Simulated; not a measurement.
# Simulated STM of Nb(111)

Aim: Tersoff-Hamann images and vacuum spectra of Nb(111).

Calculated with an electronic-structure code; plane-wave DFT, r2SCAN, built-in PAW, in the first sound run; inputs show where later runs differ.

## (1) The structure

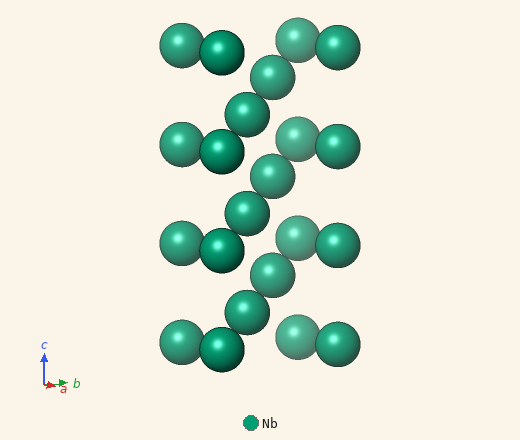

Start, viewed from the side, with the c axis up; niobium teal. Some periodic images of atoms are drawn too.

The cell holds 10 atoms: 10 Nb. Its edges and angles: a = 4.667 Å, b = 4.667 Å, c = 25.574 Å, α = 90.0°, β = 90.0°, γ = 120.0°. Vacuum lies along c.

## (2) Relaxation

The structure is relaxed first, because levels and dipoles at a surface follow the positions of the outer atoms.

File input.yaml:

```yaml
crystal:
  lattice:
    - [4.66690476, 0.0, 0.0]
    - [-2.33345238, 4.04165808, 0.0]
    - [0.0, 0.0, 25.5736514975]
  atoms:
    - { symbol: Nb, position: [0.0, 0.0, 0.3323733414] }
    - { symbol: Nb, position: [0.66666667, 0.33333333, 0.36962371] }
    - { symbol: Nb, position: [0.33333333, 0.66666667, 0.4068740786] }
    - { symbol: Nb, position: [0.0, 0.0, 0.4441244471] }
    - { symbol: Nb, position: [0.66666667, 0.33333333, 0.4813748157] }
    - { symbol: Nb, position: [0.33333333, 0.66666667, 0.5186251843] }
    - { symbol: Nb, position: [0.0, 0.0, 0.5558755529] }
    - { symbol: Nb, position: [0.66666667, 0.33333333, 0.5931259214] }
    - { symbol: Nb, position: [0.33333333, 0.66666667, 0.63037629] }
    - { symbol: Nb, position: [0.0, 0.0, 0.6676266586] }
kpoints:
  mp_grid: { grid: [7, 7, 1] }
hamiltonian:
  xc: r2scan
scf:
  occupations: { method: fermi_dirac, width: 0.1 }
  convergence: { dr2_threshold: 1.0e-08 }
efield:
  axis: 3
  dipole_correction: true
  ramp_position: 0.97
  ramp_width: 0.06
relax:
  f_tol: 0.015
  max_steps: 90
  constraints: [{ sites: [0, 1, 2] }]
output:
  write_potential: true
  write_density: true
  volumetric_format: npy
```

The run is started by

```sh
dft run input.yaml --threads 4 --pin off --max-ram 6144MiB --backend cpu --events-out ev --progress --plain --runs-dir out
```

Numbers of over 12 decimals in the logs are rounded to 6 here.

Output:

```text
Engine: dft, aarch64-unknown-linux-gnu
Pseudopotentials: kind: paw
Pseudopotential: Nb, paw, valence charge 13, recommended cutoff 500 eV (meta_gga), Nb.paw
Functional definition: r2SCAN
  parameter k0 = 0.174
  parameter k1 = 0.065
  parameter a1 = 4.9479
  exchange = r2scan_x(k0 = k0, k1 = k1, a1 = a1)
  correlation = r2scan_c
Crystal: 10 atoms, lattice volume = 482.371 Å³
Basis set: ecut = 500 eV, 12339 PW (Γ), exchange–correlation on 144×144×768 points (64 copies of the dense FFT grid, shifted against one another)
Bands: 78, of which v1, the nominal top of the filled ones, is band 65 counted from 1 (64 counted from 0)
Symmetry: 6 space group operations
k-points: 8 of 49 (time reversal used)
Non-local potential: Nb, projectors of the file, l = 0: 3, l = 1: 2, l = 2: 2, l = 3: 1
PAW form: soft (Blöchl's): semilocal exchange-correlation on the pseudo side does not see the compensation charge
PAW frozen core: Nb, regenerated for the run's functional (the file was generated under x = pbe(κ = 0.804, μ = 0.219515), c = pbe(β = 0.066725))
PAW one-centre angular grid: Nb, 590 points (default); XC on 160 Gauss nodes
Initial density: superposition of atomic densities (neutral atoms: chi_scale 0, normalization atom), corrected by the library's trained network
Initial wavefunctions: pseudopotential atomic-orbital guess
Functional: x = r2scan, c = r2scan; τ floored in thin density (d = 2e-4 eV/Å³)
SCF iter   1: F=—  HF=-45629.889924 eV  |F-HF|=—  |Δ(HF+E_count)|=         —  Δρ=9.36e-3  dr2=4.73e0  dr2_τ=1.71e-1  ethr=1.77e-3  p=0.000 e·Å  D=4.61e-14 V/Å  ΔV_dip=-0.00 eV  dr2_dipole=1.20e-8  V_vac-E_F(+/−)=3.78/3.78 eV  ⟨swp⟩=9.6  Hψ=3067  notcnv=0
efield: sawtooth ramp at fractional position 0.9700 (set: `efield.ramp_position`, or a place that a band, a saddle search or an elastic batch's reference lends), width 0.0600; the density the first Hamiltonian is built on has a dipole p = 0.000 e·Å; the dipole correction subtracts the counter field D = 4.61e-14 V/Å, which shifts the + side's vacuum level by -0.00 eV against the − side's; the planar-averaged density in the ramp window peaks in size at 3.4e-5 e/Å³
preconditioner: auto → LDOS  [metal: Δε(μ)=0.032 eV  Ē_g=3.191 eV  σ=0.100 eV  W_gap=0.08  n_scr=94 (ndim 8)  ℏωp=12.0 eV  f_vac=0.537  D(μ)=14.13/eV (n_scr^D=96)  β→1.0]
SCF iter   2: F=—  HF=-45629.754967 eV  |F-HF|=—  |Δ(HF+E_count)|=   1.35e-1  Δρ=3.49e-3  dr2=4.38e-1  dr2_τ=4.42e-2  ethr=1.77e-3  p=0.000 e·Å  D=1.13e-6 V/Å  ΔV_dip=-0.00 eV  dr2_dipole=6.79e-9  V_vac-E_F(+/−)=3.27/3.27 eV  ⟨swp⟩=3.1  Hψ=813  notcnv=0
SCF iter   3: F=—  HF=-45629.766104 eV  |F-HF|=—  |Δ(HF+E_count)|=   1.11e-2  Δρ=9.74e-4  dr2=2.36e-2  dr2_τ=7.53e-4  ethr=3.37e-4  p=0.000 e·Å  D=1.90e-6 V/Å  ΔV_dip=-0.00 eV  dr2_dipole=5.50e-11  V_vac-E_F(+/−)=3.40/3.40 eV  ⟨swp⟩=2.4  Hψ=724  notcnv=0
SCF iter   4: F=—  HF=-45629.767143 eV  |F-HF|=—  |Δ(HF+E_count)|=   1.04e-3  Δρ=3.42e-4  dr2=9.74e-4  dr2_τ=1.08e-4  ethr=1.82e-5  p=0.000 e·Å  D=4.04e-7 V/Å  ΔV_dip=-0.00 eV  dr2_dipole=1.28e-9  V_vac-E_F(+/−)=3.37/3.37 eV  ⟨swp⟩=2.0  Hψ=825  notcnv=0
SCF iter   5: F=—  HF=-45629.767204 eV  |F-HF|=—  |Δ(HF+E_count)|=   6.09e-5  Δρ=1.00e-4  dr2=7.34e-5  dr2_τ=7.52e-6  ethr=7.49e-7  p=0.000 e·Å  D=5.70e-7 V/Å  ΔV_dip=-0.00 eV  dr2_dipole=1.81e-11  V_vac-E_F(+/−)=3.37/3.37 eV  ⟨swp⟩=2.1  Hψ=860  notcnv=0
SCF iter   6: F=—  HF=-45629.767244 eV  |F-HF|=—  |Δ(HF+E_count)|=   4.02e-5  Δρ=4.74e-5  dr2=2.40e-5  dr2_τ=1.88e-6  ethr=5.65e-8  p=-0.000 e·Å  D=-7.44e-8 V/Å  ΔV_dip=0.00 eV  dr2_dipole=1.76e-10  V_vac-E_F(+/−)=3.37/3.37 eV  ⟨swp⟩=2.1  Hψ=1104  notcnv=0
SCF iter   7: F=—  HF=-45629.767241 eV  |F-HF|=—  |Δ(HF+E_count)|=   2.81e-6  Δρ=1.30e-5  dr2=1.72e-6  dr2_τ=9.17e-8  ethr=1.85e-8  p=0.000 e·Å  D=7.28e-8 V/Å  ΔV_dip=-0.00 eV  dr2_dipole=8.91e-13  V_vac-E_F(+/−)=3.37/3.37 eV  ⟨swp⟩=2.0  Hψ=837  notcnv=0
SCF iter   8: F=—  HF=-45629.767300 eV  |F-HF|=—  |Δ(HF+E_count)|=   5.88e-5  Δρ=4.63e-6  dr2=2.81e-7  dr2_τ=2.53e-8  ethr=1.32e-9  p=-0.000 e·Å  D=-3.78e-8 V/Å  ΔV_dip=0.00 eV  dr2_dipole=3.89e-12  V_vac-E_F(+/−)=3.37/3.37 eV  ⟨swp⟩=3.9  Hψ=1376  notcnv=0
SCF iter   9: F=—  HF=-45629.767300 eV  |F-HF|=—  |Δ(HF+E_count)|=   2.11e-8  Δρ=1.53e-6  dr2=3.87e-8  dr2_τ=1.13e-9  ethr=2.16e-10  p=-0.000 e·Å  D=-8.80e-10 V/Å  ΔV_dip=0.00 eV  dr2_dipole=1.03e-15  V_vac-E_F(+/−)=3.37/3.37 eV  ⟨swp⟩=2.2  Hψ=903  notcnv=0
SCF iter  10: F=-45629.767300 eV  HF=-45629.767300 eV  |F-HF|=1.03e-9  |Δ(HF+E_count)|=   1.19e-8  Δρ=3.85e-7  dr2=2.76e-9  dr2_τ=9.41e-11  ethr=7.69e-12  p=-0.000 e·Å  D=-5.20e-9 V/Å  ΔV_dip=0.00 eV  dr2_dipole=1.43e-13  V_vac-E_F(+/−)=3.37/3.37 eV  ⟨swp⟩=9.8  Hψ=4346  notcnv=0
SCF 1 converged in 10 iterations: F = -45629.767300 eV  dr2 = 2.76e-9
  greatest PAW one-centre occupation: 1.000 electrons in one spin orbital (limit 2), on the Nb atom at site 4 (counted from 0), in its partial waves of l = 0
relax step   1: F+E_penalty+E_count = -45629.76729988 eV  Δ(F+E_penalty+E_count) = +0.000e0 eV  max|allowed force component| = 1.767e0 eV/Å  Δτ_max = 0.0000 Å  (10 SCF iters, accepted)
Initial density: handed on by an earlier stage of this run
Initial wavefunctions: those handed on with the density
iter 1 solved again at ethr=1.03e-3 eV; its pass at ethr=3.10e-3 eV (dr2=1.33e0 eV) is discarded
SCF iter   1: F=—  HF=-45629.173551 eV  |F-HF|=—  |Δ(HF+E_count)|=         —  Δρ=9.09e-3  dr2=1.47e0  dr2_τ=5.02e0  ethr=1.03e-3  p=0.000 e·Å  D=8.66e-8 V/Å  ΔV_dip=-0.00 eV  dr2_dipole=1.34e-2  V_vac-E_F(+/−)=3.39/3.39 eV  ⟨swp⟩=1.4  Hψ=2320  notcnv=0
efield: sawtooth ramp at fractional position 0.9700 (set: `efield.ramp_position`, or a place that a band, a saddle search or an elastic batch's reference lends), width 0.0600; the density the first Hamiltonian is built on has a dipole p = 0.000 e·Å; the dipole correction subtracts the counter field D = 8.66e-8 V/Å, which shifts the + side's vacuum level by -0.00 eV against the − side's; the planar-averaged density in the ramp window peaks in size at 5.7e-7 e/Å³
preconditioner: auto → LDOS  [metal: Δε(μ)=0.011 eV  Ē_g=3.190 eV  σ=0.100 eV  W_gap=0.03  n_scr=94 (ndim 8)  ℏωp=12.0 eV  f_vac=0.543  D(μ)=15.60/eV (n_scr^D=108)  β→1.0]
SCF iter   2: F=—  HF=-45630.124338 eV  |F-HF|=—  |Δ(HF+E_count)|=   9.51e-1  Δρ=4.20e-3  dr2=2.34e-1  dr2_τ=2.37e-2  ethr=1.03e-3  p=-0.003 e·Å  D=-1.16e-3 V/Å  ΔV_dip=0.03 eV  dr2_dipole=7.55e-2  V_vac-E_F(+/−)=3.47/3.45 eV  ⟨swp⟩=3.0  Hψ=1261  notcnv=0
[...]
SCF iter   2: F=—  HF=-45630.187134 eV  |F-HF|=—  |Δ(HF+E_count)|=   1.76e-2  Δρ=4.14e-4  dr2=1.76e-3  dr2_τ=2.25e-4  ethr=2.56e-5  p=-0.036 e·Å  D=-1.35e-2 V/Å  ΔV_dip=0.34 eV  dr2_dipole=1.84e-5  V_vac-E_F(+/−)=3.78/3.44 eV  ⟨swp⟩=2.8  Hψ=1134  notcnv=0
SCF iter   3: F=—  HF=-45630.187220 eV  |F-HF|=—  |Δ(HF+E_count)|=   8.65e-5  Δρ=1.95e-4  dr2=6.04e-4  dr2_τ=4.06e-5  ethr=1.35e-6  p=-0.037 e·Å  D=-1.38e-2 V/Å  ΔV_dip=0.35 eV  dr2_dipole=7.58e-5  V_vac-E_F(+/−)=3.79/3.44 eV  ⟨swp⟩=2.8  Hψ=1261  notcnv=0
SCF iter   4: F=—  HF=-45630.187147 eV  |F-HF|=—  |Δ(HF+E_count)|=   7.27e-5  Δρ=4.62e-5  dr2=2.83e-5  dr2_τ=1.57e-6  ethr=4.65e-7  p=-0.037 e·Å  D=-1.37e-2 V/Å  ΔV_dip=0.35 eV  dr2_dipole=5.55e-7  V_vac-E_F(+/−)=3.79/3.44 eV  ⟨swp⟩=2.4  Hψ=1052  notcnv=0
SCF iter   5: F=—  HF=-45630.187156 eV  |F-HF|=—  |Δ(HF+E_count)|=   8.93e-6  Δρ=1.63e-5  dr2=1.94e-6  dr2_τ=1.22e-7  ethr=2.18e-8  p=-0.037 e·Å  D=-1.37e-2 V/Å  ΔV_dip=0.35 eV  dr2_dipole=7.96e-9  V_vac-E_F(+/−)=3.79/3.44 eV  ⟨swp⟩=2.0  Hψ=867  notcnv=0
SCF iter   6: F=—  HF=-45630.187215 eV  |F-HF|=—  |Δ(HF+E_count)|=   5.85e-5  Δρ=5.87e-6  dr2=4.80e-7  dr2_τ=1.61e-8  ethr=1.49e-9  p=-0.037 e·Å  D=-1.38e-2 V/Å  ΔV_dip=0.35 eV  dr2_dipole=6.67e-8  V_vac-E_F(+/−)=3.79/3.44 eV  ⟨swp⟩=2.5  Hψ=975  notcnv=0
SCF iter   7: F=—  HF=-45630.187215 eV  |F-HF|=—  |Δ(HF+E_count)|=   7.67e-8  Δρ=1.54e-6  dr2=2.33e-8  dr2_τ=2.29e-9  ethr=3.69e-10  p=-0.037 e·Å  D=-1.38e-2 V/Å  ΔV_dip=0.35 eV  dr2_dipole=4.91e-9  V_vac-E_F(+/−)=3.79/3.44 eV  ⟨swp⟩=2.0  Hψ=813  notcnv=0
SCF iter   8: F=-45630.187215 eV  HF=-45630.187215 eV  |F-HF|=8.73e-11  |Δ(HF+E_count)|=   1.40e-8  Δρ=5.98e-7  dr2=3.82e-9  dr2_τ=2.93e-10  ethr=7.69e-12  p=-0.037 e·Å  D=-1.38e-2 V/Å  ΔV_dip=0.35 eV  dr2_dipole=3.09e-11  V_vac-E_F(+/−)=3.79/3.44 eV  ⟨swp⟩=10.1  Hψ=4442  notcnv=0
SCF 5 converged in 8 iterations: F = -45630.187215 eV  dr2 = 3.82e-9
relax step   5: F+E_penalty+E_count = -45630.18721481 eV  Δ(F+E_penalty+E_count) = -9.294e-4 eV  max|allowed force component| = 1.445e-2 eV/Å  Δτ_max = 0.0158 Å  (8 SCF iters, accepted)
NSCF: frozen V_eff on 8 k-points
the band table was solved once a step of the walk had ended and its energy, with any forces and stress, was formed, with the checks that follow a solve (2970 applications of the Hamiltonian). They found nothing against the state; the energy, forces and stress were not computed again (output.eigenvalues in the input reference)
iter 1 solved again at ethr=2.96e-12 eV; its pass at ethr=3.10e-3 eV (dr2=3.84e-9 eV) is discarded
SCF iter   1: F=—  HF=-45630.187215 eV  |F-HF|=—  |Δ(HF+E_count)|=         —  Δρ=5.98e-7  dr2=3.82e-9  dr2_τ=2.93e-10  ethr=2.96e-12  p=-0.037 e·Å  D=-1.38e-2 V/Å  ΔV_dip=0.35 eV  dr2_dipole=3.09e-11  V_vac-E_F(+/−)=3.79/3.44 eV  ⟨swp⟩=2.5  Hψ=2925  notcnv=0
efield: sawtooth ramp at fractional position 0.9700 (kept from the solve that this one continues, or follows in the run), width 0.0600; the density the first Hamiltonian is built on has a dipole p = -0.037 e·Å; the dipole correction subtracts the counter field D = -1.38e-2 V/Å, which shifts the + side's vacuum level by +0.35 eV against the − side's; the planar-averaged density in the ramp window peaks in size at 4.5e-7 e/Å³
preconditioner: auto → LDOS  [metal: Δε(μ)=0.042 eV  Ē_g=3.245 eV  σ=0.100 eV  W_gap=0.10  n_scr=94 (ndim 8)  ℏωp=12.0 eV  f_vac=0.549  D(μ)=13.75/eV (n_scr^D=96)  β→1.0]
SCF iter   2: F=-45630.187215 eV  HF=-45630.187215 eV  |F-HF|=4.58e-10  |Δ(HF+E_count)|=   1.54e-9  Δρ=3.57e-7  dr2=1.11e-9  dr2_τ=9.98e-11  ethr=2.94e-12  p=-0.037 e·Å  D=-1.38e-2 V/Å  ΔV_dip=0.35 eV  dr2_dipole=9.47e-12  V_vac-E_F(+/−)=3.79/3.44 eV  ⟨swp⟩=8.9  Hψ=3955  notcnv=0
SCF 6 converged in 2 iterations: F = -45630.187215 eV  dr2 = 1.11e-9
NSCF: frozen V_eff on 8 k-points
the band table was solved once a step of the walk had ended and its energy, with any forces and stress, was formed, with the checks that follow a solve (2736 applications of the Hamiltonian). They found nothing against the state; the energy, forces and stress were not computed again (output.eigenvalues in the input reference)
WARN: The output density's exchange-correlation potential varies sharply where the density is thin. Do not read a vacuum level from v_tot or v_xc, or from such a field of the output density. On a cell that repeats whose density bears no net charge and no dipole along the vacuum's axis use v_es (v_loc + v_h of the components); under efield.dipole_correction with no amplitude use v_es + v_field, which holds any externa [...]
SCF converged after 2 iterations
Free energy (F): -45630.187215 eV
Harris-Foulkes:  -45630.187215 eV  (|F-HF|=4.58e-10)
Internal energy: -45629.740049 eV  (E = F + TS)
E sigma→0 (E₀):  -45629.963632 eV
Entropy (-TS):   -0.447165 eV (-44.717 meV/atom)
Fermi energy:    4.463413 eV
Dipole field:    D = -0.013779 V/Å  (p = -0.036732 e·Å, saw-weighted, corrected)
Work function:   Φ+ = 3.7914 eV   Φ− = 3.4390 eV
Levels:          The Fermi level and band energies are counted from a zero that moves with the ramp; work functions are not
--- Per-component energies (eV) ---
  E_band       = -2517.509272
  E_kinetic    = 3935.344903
  E_local      = -147429.820136  (includes V_loc(G=0)·N_el)
  E_nonlocal   = 1203.077364
  E_hartree    = 71534.350813
  E_xc         = -1689.619575
  E_vxc        = -2358.662118  (∫ρ·V_xc dr)
  E_paw        = -30904.574005  (= ΣΔE_a)
  E_vpaw       = -1085.659327  (= ΣTr[D̂ρ^β])
  E_aug_tail   = 0.000041  (compensation charges beyond the density's cutoff)
  E_vtau       = 149.694299  (kinetic-family band-sum trace: ∫τ·v_τ [+ j·A + Jᵃ·Aᵃ] dr)
  E_efield     = 0.000253  (sawtooth field / dipole correction)
  E_vefield    = -0.181411  (∫n·V_field dr)
  E_ewald      = 57723.424600
  E_core_change = -1.924307  (= ΣΔE_core)
  E_smearing   = -0.447165  (= −TS)
  E_closure    = 0.000000  (closes the sum)
  Σ components = -45630.187215   (vs F -45630.187215, Δ=0.00e0)
--- Forces (eV/Å), atoms counted from 1 ---
  atom   1  Nb     0.00000000     0.00000000     1.35239782
  atom   2  Nb     0.00000000     0.00000000     0.13122261
  atom   3  Nb    -0.00000000     0.00000000    -1.46777204
  atom   4  Nb     0.00000000     0.00000000     0.00294244
  atom   5  Nb     0.00000000    -0.00000000    -0.01443853
  atom   6  Nb     0.00000000     0.00000000    -0.01215873
  atom   7  Nb     0.00000000     0.00000000     0.00750386
  atom   8  Nb     0.00000000     0.00000000     0.00814982
  atom   9  Nb     0.00000000     0.00000000    -0.00921326
  atom  10  Nb     0.00000000     0.00000000     0.00134222
  max |Σ_I F_I| component: 2.38e-5 eV/Å
--- Band table (eV; the first three rows and the last of 8) ---
  k-point 0: bands = [... 61 lower, 3.7340, 4.0074, 4.0074, 4.3040, 4.3290, 4.3290, 4.7397, 4.7397, ... 9 higher]
  k-point 1: bands = [... 61 lower, 4.0459, 4.0863, 4.1654, 4.3065, 4.4756, 4.6456, 4.7578, 4.8127, ... 9 higher]
  k-point 2: bands = [... 61 lower, 4.1387, 4.1935, 4.3537, 4.5280, 4.5370, 5.0588, 5.1249, 5.1596, ... 9 higher]
  k-point 7: bands = [... 61 lower, 4.0639, 4.1710, 4.2487, 4.3574, 4.4755, 4.6925, 4.8900, 5.0706, ... 9 higher]
--- Relaxed structure (5 steps of the walk, 5 accepted, 0 SCFs on fresh bases) ---
  F+E_penalty+E_count = -45630.18721481 eV   max|allowed force component| = 1.445e-2 eV/Å
  atoms:
    - { symbol: Nb, position: [0.0, 0.0, 0.332373] }
    - { symbol: Nb, position: [0.666667, 0.333333, 0.369624] }
    - { symbol: Nb, position: [0.333333, 0.666667, 0.406874] }
    - { symbol: Nb, position: [0, 0, 0.439118] }
    - { symbol: Nb, position: [0.666667, 0.333333, 0.478245] }
    - { symbol: Nb, position: [0.333333, 0.666667, 0.515780] }
    - { symbol: Nb, position: [0, 0.0, 0.550848] }
    - { symbol: Nb, position: [0.666667, 0.333333, 0.592439] }
    - { symbol: Nb, position: [0.333333, 0.666667, 0.623262] }
    - { symbol: Nb, position: [0, 0.0, 0.651725] }
```

It took 1.9 min on 4 threads of Arm Neoverse V1, shared host; peak memory 2 GiB; 7.3 min of CPU time.

Relaxation path:

```
step  energy less that of the first step (eV)  largest force component (eV/Å)
   1                                   0.0000                          1.7675
   2                                  -0.3466                          0.4030
   3                                  -0.4115                          0.1598
   4                                  -0.4190                          0.1133
   5                                  -0.4199                          0.0144
```

The run keeps the 6 symmetry operations that it works with, so distortions that break them were not tested.

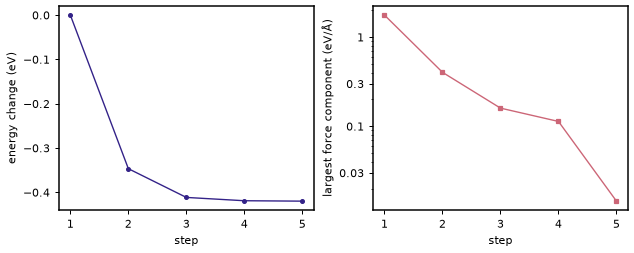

Energy and largest force along the relaxation.

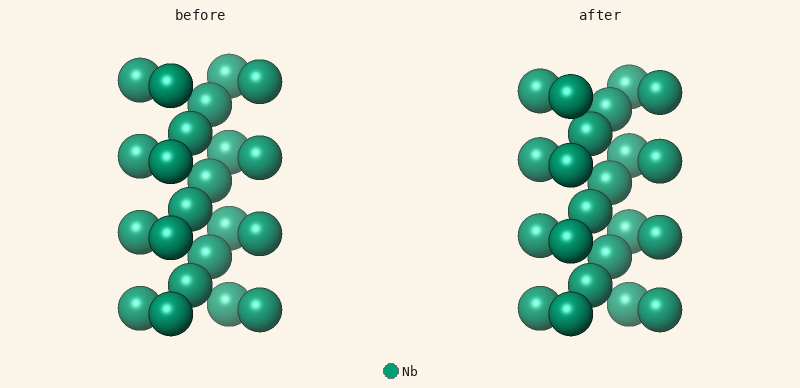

Before and after, at one scale.

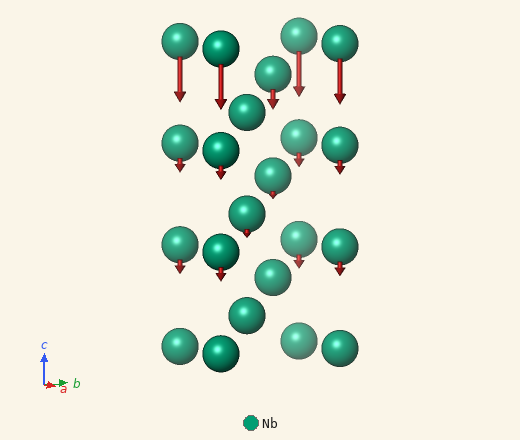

Displacements in the relaxation, exaggerated; the longest in the cell stands for 0.41 Å. Some periodic images of atoms are drawn too.

The atoms that moved most (Å):

```
atom     dx     dy      dz  length
Nb10  0.000  0.000  -0.407   0.407
 Nb9  0.000  0.000  -0.182   0.182
 Nb7  0.000  0.000  -0.129   0.129
 Nb4  0.000  0.000  -0.128   0.128
 Nb5  0.000  0.000  -0.080   0.080
 Nb6  0.000  0.000  -0.073   0.073
 Nb8  0.000  0.000  -0.018   0.018
```

This step gave:

```yaml
energy_at_zero_smearing: -45629.9636 eV
work_function_upper_face: 3.791 eV
work_function_lower_face: 3.439 eV
dipole_along_the_normal: -0.03673 e·Å
step_between_the_vacuum_levels: 0.3524 eV
```

The relaxation took 5 steps and lowered the energy by 0.42 eV; the largest force on the free atoms ends at 0.014 eV/Å.

The work function of the upper face is 3.79 eV.

(Continued in part 2 of 3.)

[Logs are printed without paths, hosts, clocks, repeated set-up lines and the standing remarks that a program may print on its own settings, such as how far it seeks lower states.]

[Hosts, paths, dates, database ids (printed as entryN), source tags and the programs' standing remarks are cut or masked in the printed files.]
